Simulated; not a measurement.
# CH$_{6}$Si···H$_{2}$O: what the fields show

```yaml
atoms:
  - { symbol: Si, position_ang: [0.4548, 0.0526, 0.1085] }
  - { symbol: C, position_ang: [0.3309, -0.0547, 1.9808] }
  - { symbol: H, position_ang: [-0.7289, -0.0082, 2.2625] }
  - { symbol: H, position_ang: [0.7580, -0.9969, 2.3550] }
  - { symbol: H, position_ang: [0.8638, 0.7768, 2.4653] }
  - { symbol: H, position_ang: [1.8897, -0.0397, -0.3006] }
  - { symbol: H, position_ang: [-0.0702, 1.3475, -0.4012] }
  - { symbol: H, position_ang: [-0.2630, -1.0756, -0.5461] }
  - { symbol: O, position_ang: [-2.7012, 0.1942, 0.7118] }
  - { symbol: H, position_ang: [-3.0134, -0.6663, 1.0198] }
  - { symbol: H, position_ang: [-3.0850, 0.8223, 1.3363] }
```

The calculation used an electronic-structure code, RKS CAM-B3LYP/def2-SVP.

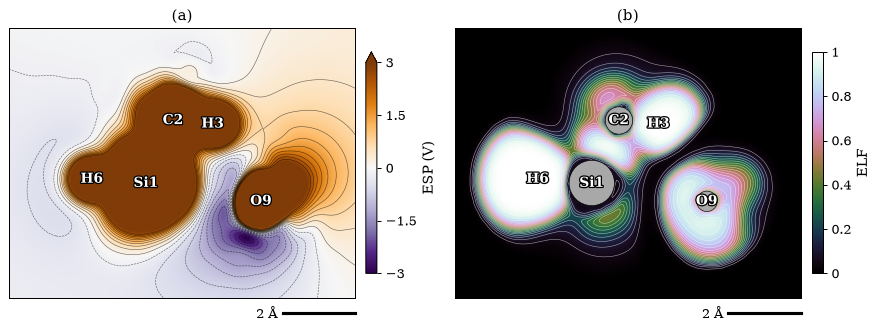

Figure 1. (a) molecular electrostatic potential; (b) ELF on the plane of atoms C2, Si1 and H6. Grey discs cover the atomic cores in the ELF map.

Read the bonding off the picture.

Atoms in the plane: Si, C, H and O. Si1···O9 (3.22 Å): the ELF dips to about 0 between them; a weak contact between the two molecules. C–Si (1.88 Å): the ELF peaks at about 1 between the atoms, as expected for localised, covalent bonding. C–H (1.10 Å): the ELF climbs to about 1 towards the hydrogen, as it does in any bond to H; an ordinary covalent bond to hydrogen. Si–H (1.49 Å): the ELF climbs to about 1 towards the hydrogen. The ELF also peaks beside O9, away from the bonds: lone-pair regions. Outside the dense part of the complex the potential is most negative (−2.9 V) near O9.

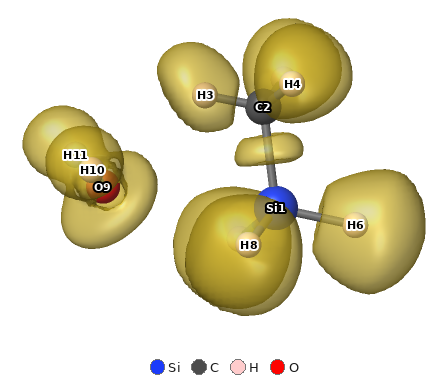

Figure 2. Isosurface of the ELF at 0.8 (yellow), seen across its widest extent. Core shells and regions of very low density are left out.

Describe the localisation domains.

The surface consists of one region between bonded C–Si atoms (shared pairs), six regions around hydrogen nuclei and one joined region spread over several atoms (H, O), in which their bonds and any lone pairs are merged.

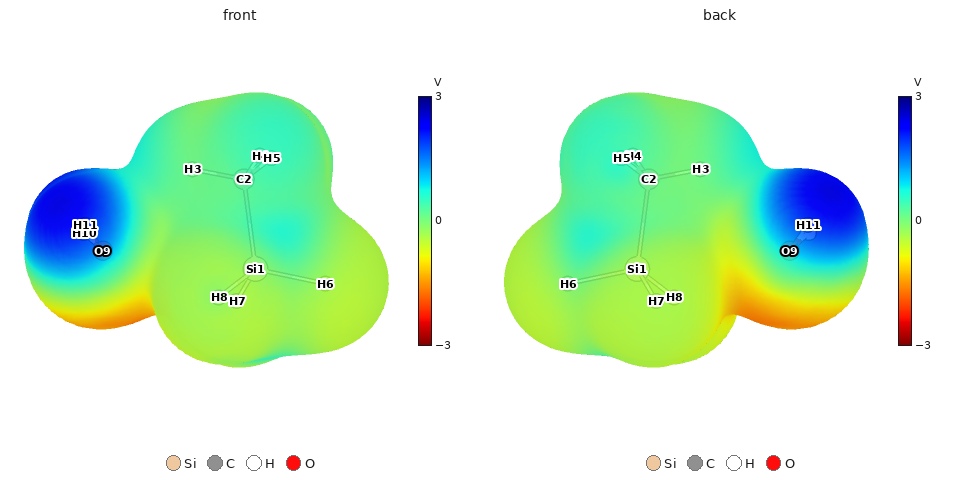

Figure 3. The electrostatic potential painted on the density surface at 0.002 e/bohr³, seen from the front and from behind; red is negative and blue positive.

Which sites attract a positive test charge, and which a negative one?

A positive charge is drawn to the negative regions and a negative charge to the positive ones. The most negative region (about −1.6 V, or −37 kcal/mol for a unit charge) lies over O9, the most positive (about +2.4 V, or +55 kcal/mol for a unit charge) over H10 and H11. O9 is a likely acceptor of a hydrogen bond.

Timing: the CAM-B3LYP/def2-SVP relaxation behind this (11 atoms in its input) took 37 s on 2 threads of AMD EPYC 7R43 (Zen 3), with a peak memory of 0.2 GiB. The command was `dft run input.yaml --threads 2 --pin off --max-ram 3072MiB --backend cpu --events-out ev --progress --plain --runs-dir out`. The host was shared with other jobs. The program was a development build.
